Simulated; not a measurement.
# Simulated STM of Re(0001)-(√3×√3)R30°-Ce, hcp site, part 4 of 4

Wanted: filled- and empty-state images of Re(0001)-(√3×√3)R30°-Ce, hcp site.

Plane-wave DFT, LDA, built-in PAW (the session's first sound run).

So far, work function, upper face (eV): step 2 (relaxation, LDA) 2.89; step 3 (band densities for the images, LDA) 2.86; step 4 (another functional: hamiltonian.xc = "r2scan") 2.59; step 5 (another functional: hamiltonian.xc = "pbe") 2.65.

### Step 7. A changed input

Level of this step: plane-wave DFT, LDA, built-in PAW; Tersoff-Hamann images.

An input spoilt on purpose, to show how the run answers: it repeats the earlier run that gave the images with crystal.lattice to [[2.5297096, 0.0, 0.0], [1.2648548, 2.19079278, 0.0], [0.0, 0.0, 14.25436346]], and scf.max_iter set to 75; its output block differs too.

The cell differs from the one that the last finished run ended in (a 4.780 → 2.530 Å, b 4.780 → 2.530 Å, c 26.937 → 14.254 Å).

The input, input.yaml:

```yaml
crystal:
  lattice:
    - [2.5297096, 0.0, 0.0]
    - [1.2648548, 2.19079278, 0.0]
    - [0.0, 0.0, 14.25436346]
  atoms:
    - { symbol: Re, position: [0.0, 0.3333333333, 0.3155528139] }
    - { symbol: Re, position: [0.3333333333, 0.6666666667, 0.3155528139] }
    - { symbol: Re, position: [0.6666666667, 0.0, 0.3155528139] }
    - { symbol: Re, position: [-1.7e-09, 0.0, 0.3982907616] }
    - { symbol: Re, position: [0.333333335, 0.3333333317, 0.3982907616] }
    - { symbol: Re, position: [0.6666666667, 0.6666666683, 0.3982907616] }
    - { symbol: Re, position: [0.0, 0.3333333333, 0.479742226] }
    - { symbol: Re, position: [0.3333333333, 0.6666666667, 0.479742226] }
    - { symbol: Re, position: [0.6666666667, 0.0, 0.4833539895] }
    - { symbol: Re, position: [0.0107584051, 0.0, 0.5594574702] }
    - { symbol: Re, position: [0.3225749282, 0.3440917385, 0.5594574702] }
    - { symbol: Re, position: [0.6666666667, 0.6559082615, 0.5594574702] }
    - { symbol: Ce, position: [0.6666666667, 1.0, 0.6375891014] }
kpoints:
  mp_grid: { grid: [18, 18, 1] }
hamiltonian:
  xc: lda
scf:
  occupations: { method: fermi_dirac, width: 0.05 }
  convergence: { dr2_threshold: 1.0e-09 }
  n_extra_bands: 26
  max_iter: 75
efield:
  axis: 3
  dipole_correction: true
  ramp_position: 0.97
  ramp_width: 0.06
output:
  band_densities: [{ e_range: [-0.4, 0] }, { e_range: [0, 0.4] }]
  write_potential: true
  write_density: true
  volumetric_format: npy
```

Command:

```console
> dft run input.yaml --threads 4 --pin off --max-ram 12288MiB --backend cpu --events-out ev --progress --plain --runs-dir out
```

Numbers of over 12 decimals in the logs are rounded to 6 here.

What it wrote:

```text
scf.n_extra_bands = 26 over 96 filled bands (N_el = 192.0): the run solves 122 bands
Engine: dft, aarch64-unknown-linux-gnu
Pseudopotentials: kind: paw
Pseudopotential: Re, paw, valence charge 15, recommended cutoff 420 eV (normal), Re.paw
Pseudopotential: Ce, paw, valence charge 12, recommended cutoff 420 eV (normal), Ce.paw
Functional definition: SPW92
  exchange = slater_x
  correlation = pw_c
Crystal: 13 atoms, lattice volume = 78.999 Å³
Basis set: ecut = 420 eV, 1553 PW (Γ)
Bands: 122, of which v1, the nominal top of the filled ones, is band 96 counted from 1 (95 counted from 0)
Symmetry: 6 space group operations
Space group: P31m (ITA 157), of the structure as read, at distance tolerance 4.3e-5 Å
k-points: 37 of 324 (time reversal used)
Non-local potential: Re, projectors of the file, l = 0: 3, l = 1: 2, l = 2: 2, l = 3: 1
Non-local potential: Ce, projectors of the file, l = 0: 3, l = 1: 2, l = 2: 2, l = 3: 3
PAW form: soft (Blöchl's): semilocal exchange-correlation on the pseudo side does not see the compensation charge
PAW frozen core: Re, regenerated for the run's functional, and the local potential with it (the file was generated under x = pbe(κ = 0.804, μ = 0.219515), c = pbe(β = 0.066725))
PAW frozen core: Ce, regenerated for the run's functional, and the local potential with it (the file was generated under x = pbe(κ = 0.804, μ = 0.219515), c = pbe(β = 0.066725))
PAW one-centre angular grid: Re, 590 points (default); XC on 64 Gauss nodes
PAW one-centre angular grid: Ce, 590 points (default); XC on 64 Gauss nodes
Initial density: superposition of atomic densities (neutral atoms: chi_scale 0, normalization atom), corrected by the library's trained network
Initial wavefunctions: pseudopotential atomic-orbital guess
Functional: x = slater, c = lda
SCF iter   1: F=—  HF=-2532544.869361 eV  |F-HF|=—  |Δ(HF+E_count)|=         —  Δρ=1.59e1  dr2=2.26e6  ethr=1.77e-3  p=-483.237 e·Å  D=-1.11e3 V/Å  ΔV_dip=15777.92 eV  dr2_dipole=2.25e6  V_vac-E_F(+/−)=13860.37/-1865.44 eV  ⟨swp⟩=93.0  Hψ=317832  notcnv=155  defer=4359
efield: sawtooth ramp at fractional position 0.9700 (set: `efield.ramp_position`, or a place that a band, a saddle search or an elastic batch's reference lends), width 0.0600; the density the first Hamiltonian is built on has a dipole p = -483.237 e·Å; the dipole correction subtracts the counter field D = -1.11e3 V/Å, which shifts the + side's vacuum level by +15777.92 eV against the − side's; the planar-averaged density in the ramp window peaks in size at 3.2e0 e/Å³
preconditioner: auto → LDOS  [insulator: Δε(μ)=0.901 eV  Ē_g=4465.937 eV  σ=0.050 eV  W_gap=0.83  n_scr=56 (ndim 8)  ℏωp=0.7 eV  f_vac=0.372  D(μ)=0.10/eV (n_scr^D=2)  ε∞_Penn≈1.0  β→1.0]
[...]
SCF iter   8: F=—  HF=-149839.239025 eV  |F-HF|=—  |Δ(HF+E_count)|=    8.29e3  Δρ=5.34e0  dr2=2.16e5  ethr=1.77e-3  p=-1.457 e·Å  D=-3.34e0 V/Å  ΔV_dip=47.58 eV  dr2_dipole=3.54e4  V_vac-E_F(+/−)=151.03/99.80 eV  ⟨swp⟩=46.0  Hψ=166349  notcnv=897  defer=916  recentre
SCF iter   9: F=—  HF=-176306.548520 eV  |F-HF|=—  |Δ(HF+E_count)|=    2.65e4  Δρ=4.55e0  dr2=2.50e5  ethr=1.77e-3  p=-12.142 e·Å  D=-2.78e1 V/Å  ΔV_dip=396.43 eV  dr2_dipole=8.58e4  V_vac-E_F(+/−)=874.40/459.72 eV  ⟨swp⟩=46.0  Hψ=253417  notcnv=3603  defer=911
SCF iter  10: F=—  HF=-156320.537934 eV  |F-HF|=—  |Δ(HF+E_count)|=    2.00e4  Δρ=4.38e0  dr2=1.15e5  ethr=1.77e-3  p=-7.659 e·Å  D=-1.75e1 V/Å  ΔV_dip=250.06 eV  dr2_dipole=5.90e3  V_vac-E_F(+/−)=652.47/400.55 eV  ⟨swp⟩=46.0  Hψ=241862  notcnv=3242  defer=952
[...]
SCF iter  41: F=—  HF=-130340.403569 eV  |F-HF|=—  |Δ(HF+E_count)|=    1.27e1  Δρ=3.77e-2  dr2=1.56e1  ethr=1.77e-3  p=-0.114 e·Å  D=-2.61e-1 V/Å  ΔV_dip=3.72 eV  dr2_dipole=8.20e0  V_vac-E_F(+/−)=8.30/4.92 eV  ⟨swp⟩=19.1  Hψ=28494  notcnv=0  defer=724
SCF iter  42: F=—  HF=-130340.794044 eV  |F-HF|=—  |Δ(HF+E_count)|=   3.90e-1  Δρ=1.86e-2  dr2=1.75e0  ethr=1.77e-3  p=-0.389 e·Å  D=-8.90e-1 V/Å  ΔV_dip=12.69 eV  dr2_dipole=3.08e-1  V_vac-E_F(+/−)=16.83/4.73 eV  ⟨swp⟩=11.4  Hψ=12721  notcnv=0  defer=718
SCF iter  43: F=—  HF=-130339.910230 eV  |F-HF|=—  |Δ(HF+E_count)|=   8.84e-1  Δρ=1.11e-2  dr2=1.26e0  ethr=9.13e-4  p=-0.136 e·Å  D=-3.12e-1 V/Å  ΔV_dip=4.45 eV  dr2_dipole=2.06e-1  V_vac-E_F(+/−)=8.66/4.59 eV  ⟨swp⟩=11.8  Hψ=13765  notcnv=0  defer=730
SCF iter  44: F=—  HF=-130339.819977 eV  |F-HF|=—  |Δ(HF+E_count)|=   9.03e-2  Δρ=8.67e-3  dr2=8.15e-1  ethr=6.54e-4  p=-0.068 e·Å  D=-1.57e-1 V/Å  ΔV_dip=2.23 eV  dr2_dipole=2.30e-1  V_vac-E_F(+/−)=6.47/4.49 eV  ⟨swp⟩=7.7  Hψ=9290  notcnv=0  defer=722
SCF iter  45: F=—  HF=-130340.373831 eV  |F-HF|=—  |Δ(HF+E_count)|=   5.54e-1  Δρ=8.14e-3  dr2=1.15e0  ethr=4.25e-4  p=-0.284 e·Å  D=-6.51e-1 V/Å  ΔV_dip=9.28 eV  dr2_dipole=1.17e0  V_vac-E_F(+/−)=13.38/4.52 eV  ⟨swp⟩=12.5  Hψ=16137  notcnv=0  defer=745
SCF iter  46: F=—  HF=-130340.004160 eV  |F-HF|=—  |Δ(HF+E_count)|=   3.70e-1  Δρ=5.25e-3  dr2=4.15e-1  ethr=5.21e-7  p=-0.178 e·Å  D=-4.08e-1 V/Å  ΔV_dip=5.82 eV  dr2_dipole=3.97e-1  V_vac-E_F(+/−)=10.00/4.50 eV  ⟨swp⟩=83.7  Hψ=326315  notcnv=0
Mixer restart at iter 46: flushing history
iteration 46: the SCF's residuals had fallen too slowly under its mixing. It goes on by minimising its free energy, and can end on another state than longer mixing would; under `scf.algorithm: density_mixing` no SCF does so, but by `scf.convergence.dm_fallback`
SCF iter  47: F=—  HF=-130339.800749 eV  |F-HF|=—  |Δ(HF+E_count)|=   2.03e-1  Δρ=7.28e-3  dr2=5.99e-1  ethr=5.21e-7  p=0.006 e·Å  D=1.39e-2 V/Å  ΔV_dip=-0.20 eV  dr2_dipole=1.57e-1  V_vac-E_F(+/−)=4.34/4.52 eV  ⟨swp⟩=44.8  Hψ=157426  notcnv=0
SCF iter  48: F=—  HF=-130339.774729 eV  |F-HF|=—  |Δ(HF+E_count)|=   2.60e-2  Δρ=5.98e-4  dr2=2.40e-3  ethr=5.21e-7  p=0.018 e·Å  D=4.21e-2 V/Å  ΔV_dip=-0.60 eV  dr2_dipole=4.32e-6  V_vac-E_F(+/−)=3.85/4.44 eV  ⟨swp⟩=41.6  Hψ=102744  notcnv=0
SCF iter  49: F=—  HF=-130339.774543 eV  |F-HF|=—  |Δ(HF+E_count)|=   1.87e-4  Δρ=1.13e-4  dr2=1.04e-4  ethr=5.21e-7  p=0.017 e·Å  D=4.00e-2 V/Å  ΔV_dip=-0.57 eV  dr2_dipole=6.86e-5  V_vac-E_F(+/−)=3.88/4.43 eV  ⟨swp⟩=13.0  Hψ=41938  notcnv=0
Error: SIGTERM received: cancelled by the caller after 49 completed SCF iterations
```

Run time: 10 min. Hardware: 4 threads of Arm Neoverse V1, shared host; peak memory 1.8 GiB.

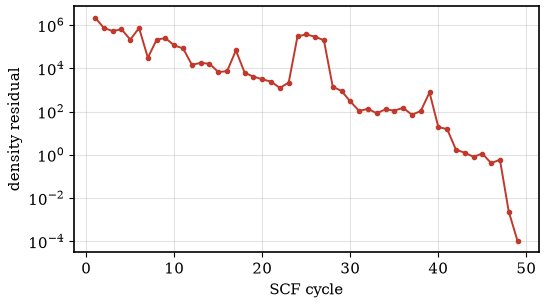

Residual by cycle in this run.

The run was cut off at its time limit.

After 49 cycles the residual stands at 1.0e-4.

The program's message: “Error: SIGTERM received: cancelled by the caller after 49 completed SCF iterations”

The fault put into the input: a lattice far too small.

### Step 8. Summary of results

```yaml
work_function: 2.86 eV
filled_states_sample_bias_minus_0p05_v_setpoint_the_mean_density_at_3_a: corrugation 0.044 Å, highest 1.3 Å off the nearest upper atom (Ce)
filled_states_sample_bias_minus_0p05_v_setpoint_the_mean_density_at_4p5_a: corrugation 0.0093 Å, too flat to name a site
filled_states_sample_bias_minus_0p4_v_setpoint_the_mean_density_at_3_a: corrugation 0.27 Å, highest over Ce
filled_states_sample_bias_minus_0p4_v_setpoint_the_mean_density_at_4p5_a: corrugation 0.088 Å, highest over Ce
filled_states_sample_bias_minus_1p2_v_setpoint_the_mean_density_at_3_a: corrugation 0.35 Å, highest over Ce
filled_states_sample_bias_minus_1p2_v_setpoint_the_mean_density_at_4p5_a: corrugation 0.12 Å, highest over Ce
empty_states_sample_bias_plus_0p05_v_setpoint_the_mean_density_at_3_a: corrugation 0.18 Å, highest over Ce
empty_states_sample_bias_plus_0p05_v_setpoint_the_mean_density_at_4p5_a: corrugation 0.050 Å, highest over Ce
empty_states_sample_bias_plus_0p4_v_setpoint_the_mean_density_at_3_a: corrugation 0.31 Å, highest over Ce
empty_states_sample_bias_plus_0p4_v_setpoint_the_mean_density_at_4p5_a: corrugation 0.078 Å, highest over Ce
empty_states_sample_bias_plus_1p2_v_setpoint_the_mean_density_at_3_a: corrugation 0.15 Å, highest over Ce
empty_states_sample_bias_plus_1p2_v_setpoint_the_mean_density_at_4p5_a: corrugation 0.0081 Å, too flat to name a site
```

In words: The bright spots lie over a site between the upper atoms or, by bias and height, over Ce in the filled states and over Ce in the empty states, with corrugations from 0.0081 to 0.35 Å. Between 3 and 5 Å the density falls as exp(−2κz) with κ from 0.78 to 0.89 Å⁻¹, so the current drops by a factor of 4.8 to 6.0 per ångström. Windows of 0.1 eV or less hold few states of the mesh, so their images are sensitive to sampling. The Tersoff-Hamann model takes an s-wave tip and leaves out forces between tip and sample. The in-plane cell was held at the value typed in, not relaxed. The main runs have no spin polarisation; a magnetic state could lie lower and would change these results. Spin-orbit coupling is left out, which matters for the bands of elements this heavy.

[Logs are printed without paths, hosts, clocks, repeated set-up lines and the standing remarks that a program may print on its own settings, such as how far it seeks lower states.]

[Hosts, paths, dates, database ids (printed as entryN), source tags and the programs' standing remarks are cut or masked in the printed files.]
